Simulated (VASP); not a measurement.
# Ta under uniaxial stress along [001]

Wanted: the elastic response of Ta to uniaxial stress along [001], with a fit that predicts a row left out.

Method: PBEsol; plane waves and PAW (Ta_pv), in the first sound run; inputs show where later runs differ, in VASP 6.6.1.

## 1. The structure

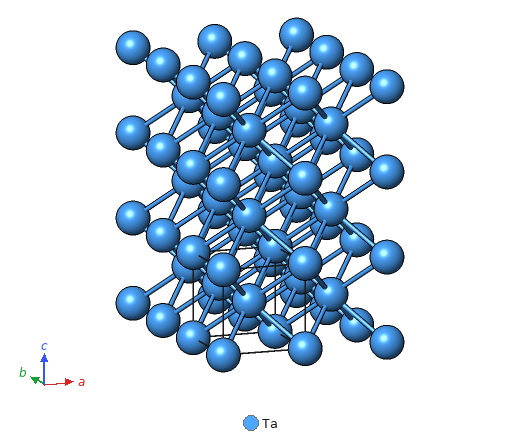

Start, viewed from a free direction; tantalum blue. 2×3×3 cells are drawn. This picture shows the conventional cell, with its axes. Some periodic images of atoms are drawn too.

Coordinates:

```cif
data_structure
_symmetry_space_group_name_H-M 'P 1'
_symmetry_Int_Tables_number 1
_cell_length_a 2.8665
_cell_length_b 2.8665
_cell_length_c 2.8665
_cell_angle_alpha 109.471
_cell_angle_beta 109.471
_cell_angle_gamma 109.471
_cell_volume 18.13
loop_
_atom_site_label
_atom_site_type_symbol
_atom_site_fract_x
_atom_site_fract_y
_atom_site_fract_z
_atom_site_occupancy
Ta1 Ta 0.00000 0.00000 0.00000 1
```

## 2. Relax the crystal, PBEsol

The series starts from the cell that this level prefers, so that zero strain is near zero stress.

This step took 2 runs in a row; the last is shown.

Level: PBEsol; plane waves and PAW (Ta_pv).

INCAR reads:

```
SYSTEM = Ta
PREC = Accurate
ENCUT = 450
EDIFF = 1E-07
NELM = 120
ISMEAR = 1
SIGMA = 0.15
LREAL = .FALSE.
ALGO = Normal
GGA = PS
NBANDS = 11
LASPH = .TRUE.
LORBIT = 11
LWAVE = .FALSE.
LCHARG = .FALSE.
KPAR = 8
IBRION = 2
NSW = 40
ISIF = 3
EDIFFG = -0.005
POTIM = 0.4
```

POSCAR reads:

```
Ta
1.0
   -1.6408621308      1.6408621308      1.6408621308
    1.6408621308     -1.6408621308      1.6408621308
    1.6408621308      1.6408621308     -1.6408621308
Ta
1
Direct
    0.0000000000      0.0000000000      0.0000000000
```

KPOINTS reads:

```
Automatic mesh
0
Gamma
25 25 25
0 0 0
```

PAW data sets: Ta_pv (PBE family, release 64).

Run with:

```
mpirun -np 8 vasp_std
```

The log of the run:

```text
[banner, memory and clock lines left out]
running    8 mpi-ranks, on    1 nodes
[...]
|                                                                             |
|           W    W    AA    RRRRR   N    N  II  N    N   GGGG   !!!           |
|           W    W   A  A   R    R  NN   N  II  NN   N  G    G  !!!           |
|           W    W  A    A  R    R  N N  N  II  N N  N  G       !!!           |
|           W WW W  AAAAAA  RRRRR   N  N N  II  N  N N  G  GGG   !            |
|           WW  WW  A    A  R   R   N   NN  II  N   NN  G    G                |
|           W    W  A    A  R    R  N    N  II  N    N   GGGG   !!!           |
|                                                                             |
|     For optimal performance we recommend to set                             |
|       NCORE = 2 up to number-of-cores-per-socket                            |
|     NCORE specifies how many cores store one orbital (NPAR=cpu/NCORE).      |
|     This setting can greatly improve the performance of VASP for DFT.       |
[...]
|     You enforced a specific xc type in the INCAR file but a different       |
|     [... a line on the potential file left out ...]
|     I HOPE YOU KNOW WHAT YOU ARE DOING!                                     |
|                                                                             |

 LDA part: xc-table for (Slater+PW92), standard interpolation
 POSCAR, INCAR and KPOINTS ok, starting setup
[...]
entering main loop
       N       E                     dE             d eps       ncg     rms          rms(c)
DAV:   1     0.526473496335E+02    0.52647E+02   -0.57769E+03 10034   0.860E+02
DAV:   2    -0.121525558306E+02   -0.64800E+02   -0.63357E+02 11182   0.236E+02
DAV:   3    -0.130462728706E+02   -0.89372E+00   -0.87701E+00 12220   0.268E+01
DAV:   4    -0.130492629540E+02   -0.29901E-02   -0.29887E-02 11024   0.160E+00
[...]
DAV:   9    -0.125503327502E+02    0.26770E-05   -0.58418E-05 11514   0.813E-02    0.210E-02
DAV:  10    -0.125503302069E+02    0.25433E-05   -0.23401E-06 11945   0.172E-02    0.356E-03
DAV:  11    -0.125503302019E+02    0.50645E-08   -0.14753E-07  9975   0.433E-03
   1 F= -.12550330E+02 E0= -.12550225E+02  d E =-.125503E+02
[...]
reached required accuracy - stopping structural energy minimisation
```

The job ended after 8.6 s (8 MPI ranks of Intel Xeon 6975P-C (Granite Rapids), shared host; peak memory 1.4 GiB).

The logs omit lines about the potential files and the build; timing stands in the text.

OUTCAR, selected parts (step 2):

```text
  Total       -0.0006221     -0.0006221     -0.0006221     -0.0000000     -0.0000000      0.0000000
  in kB       -0.0564017     -0.0564017     -0.0564017     -0.0000000     -0.0000000      0.0000000
  external PRESSURE =      -0.0564017 kB  Pullay stress =       0.0000000 kB

 POSITION                                       TOTAL-FORCE (eV/Angst)
 -----------------------------------------------------------------------------------
      0.00000      0.00000      0.00000         0.000000      0.000000      0.000000
 -----------------------------------------------------------------------------------
    total drift:                                0.000000      0.000000      0.000000

  FREE ENERGIE OF THE ION-ELECTRON SYSTEM (eV)
  ---------------------------------------------------
  free  energy   TOTEN  =       -12.5503302019 eV

  energy  without entropy=      -12.5500153902  energy(sigma->0) =      -12.55022526

 reached required accuracy - stopping structural energy minimisation

[... 3 further parts left out ...]
[key lines of the parts left out:]
E-fermi :   5.4602
```

This run gave:

| Property | Result |
| --- | --- |
| energy(sigma→0) of the program | -12.5502 eV |
| stress, compression positive | xx, yy, zz -0.01, -0.01, -0.01 GPa |
| volume | 17.672 Å³ |
| ionic steps | 1 |

## 3. Strain across the axis, PBEsol

One member in full: the axis is strained by -2 %, and the two directions across it are strained alike until their mean stress is under 0.012 GPa or five steps are spent.

This step took 3 runs, each at a new trial strain with the atoms of the one before; the last is shown.

Level: PBEsol; plane waves and PAW (Ta_pv).

INCAR: that of step 2 with these lines changed.

```diff
@@ -15,7 +15,7 @@
 LCHARG = .FALSE.
-KPAR = 8
-IBRION = 2
-NSW = 40
-ISIF = 3
-EDIFFG = -0.005
-POTIM = 0.4
+KPAR = 2
+IBRION = 1
+NSW = 25
+ISIF = 2
+EDIFFG = -0.004
+POTIM = 0.3
```

POSCAR reads:

```
Ta
1.0
   -1.6536723000      1.6536723000      1.6080448880
    1.6536723000     -1.6536723000      1.6080448880
    1.6536723000      1.6536723000     -1.6080448880
Ta
1
Direct
    0.0000000000      0.0000000000      0.0000000000
```

KPOINTS is that of step 2.

Run with:

```
mpirun -np 2 vasp_std
```

The log of the run:

```text
[banner, memory and clock lines left out]
running    2 mpi-ranks, on    1 nodes
[...]
[... a notice as in an earlier step ...]

 LDA part: xc-table for (Slater+PW92), standard interpolation
 POSCAR, INCAR and KPOINTS ok, starting setup
[...]
entering main loop
       N       E                     dE             d eps       ncg     rms          rms(c)
DAV:   1     0.512720998367E+02    0.51272E+02   -0.58359E+03 26115   0.860E+02
DAV:   2    -0.121997207779E+02   -0.63472E+02   -0.62055E+02 28902   0.233E+02
DAV:   3    -0.130388750325E+02   -0.83915E+00   -0.83029E+00 31511   0.262E+01
DAV:   4    -0.130416165236E+02   -0.27415E-02   -0.27409E-02 28850   0.157E+00
[...]
DAV:   9    -0.125467169747E+02    0.34916E-05   -0.59367E-05 30100   0.824E-02    0.209E-02
DAV:  10    -0.125467144945E+02    0.24802E-05   -0.21614E-06 31088   0.167E-02    0.347E-03
DAV:  11    -0.125467144531E+02    0.41354E-07   -0.12626E-07 22449   0.401E-03
   1 F= -.12546714E+02 E0= -.12546706E+02  d E =-.125467E+02
 BRION: g(F)=  0.844E-63 g(S)=  0.000E+00
 reached required accuracy - stopping structural energy minimisation
```

Elapsed: 47 s, on 2 MPI ranks; peak memory 0.54 GiB.

OUTCAR, selected parts (step 3):

```text
  Total       -0.0001188     -0.0001188      0.3500818      0.0000000      0.0000000      0.0000000
  in kB       -0.0108187     -0.0108187     31.8876860      0.0000000      0.0000000      0.0000000
  external PRESSURE =      10.6220162 kB  Pullay stress =       0.0000000 kB

 POSITION                                       TOTAL-FORCE (eV/Angst)
 -----------------------------------------------------------------------------------
      0.00000      0.00000      0.00000         0.000000     -0.000000     -0.000000
 -----------------------------------------------------------------------------------
    total drift:                                0.000000      0.000000      0.000000

  FREE ENERGIE OF THE ION-ELECTRON SYSTEM (eV)
  ---------------------------------------------------
  free  energy   TOTEN  =       -12.5467144531 eV

  energy  without entropy=      -12.5466890772  energy(sigma->0) =      -12.54670599

[... 1 part as in an earlier step ...]

[... 3 further parts left out ...]
[key lines of the parts left out:]
E-fermi :   5.5024
```

Numbers from this step:

| Item | Value |
| --- | --- |
| energy(sigma→0) of the program | -12.5467 eV |
| stress, compression positive | xx, yy, zz 0.00, 0.00, 3.19 GPa |
| ionic steps | 1 |

## 4. The table

The other members went through these steps as far as the tables show, with the same cutoff and, step by step, the same mesh; 25 runs are not shown. The session took 0.74 core hours (wall time by ranks) on a shared machine.

```
strain along the axis (%)  strain across the axis (%)  stress along the axis, tension positive (GPa)  energy above the unstrained row (meV/atom)
                   -2.000                       0.781                                         -3.189                                       3.519
                   -1.500                       0.576                                              ?                                           ?
                   -1.000                       0.378                                         -1.613                                       0.873
                   -0.500                       0.186                                         -0.804                                       0.217
                        0                       0.000                                          0.006                                       0.000
                    0.500                      -0.184                                          0.799                                       0.207
                    1.000                      -0.363                                          1.586                                       0.832
                    1.500                      -0.538                                          2.359                                       1.873
                    2.000                      -0.711                                          3.108                                       3.338
```

## 5. Stress from the known rows

Fitting a parabola to the 8 known rows (e: strain in %) gives stress = − 0.009967 e² + 1.582 e + 7.10e-4 in GPa; the residuals are 0.013 GPa r.m.s.

For the withheld row, e = -1.5, the fit gives -2.394 GPa.

## 6. Prediction against calculation

The calculation gives -2.412 GPa, so the prediction is 0.018 GPa too high, within twice the residual of the fit.

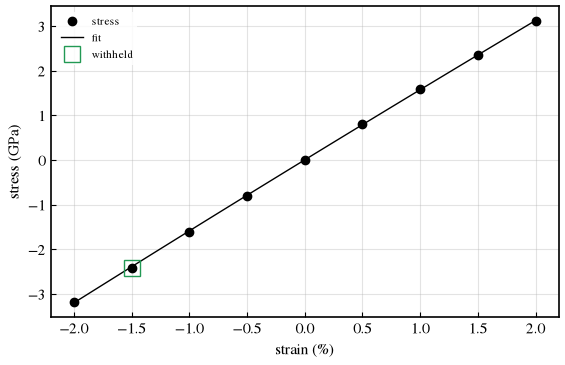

The rows, the fit and the withheld row.

Slopes at zero strain, from cubics through all rows: strain ratio -0.369, stress over strain 161 GPa.

## 7. Results

```
error of the predicted stress  : 0.018 GPa
Poisson ratio                  : 0.369
Young's modulus along the axis : 161 GPa
```

**Reading.** As a check, the curvature of the energy gives 155 GPa for the same modulus (energy per volume = E/2 × strain²), 4 % from the slope of the stress. These are static values: temperature and zero-point motion are left out. In a metal the slopes also depend on mesh and smearing, which were held through the series.

[Lines on the potential files, build, host, timing and source positions are cut from VASP's logs without a mark.]

[Logs are printed without paths, hosts, clocks, repeated set-up lines and the standing remarks that a program may print on its own settings, such as how far it seeks lower states.]

[Hosts, paths, dates, database ids (printed as entryN), source tags and the programs' standing remarks are cut or masked in the printed files.]

[In band tables of VASP the shares of atoms and orbitals are scaled to a sum of 1 inside the atoms' spheres.]
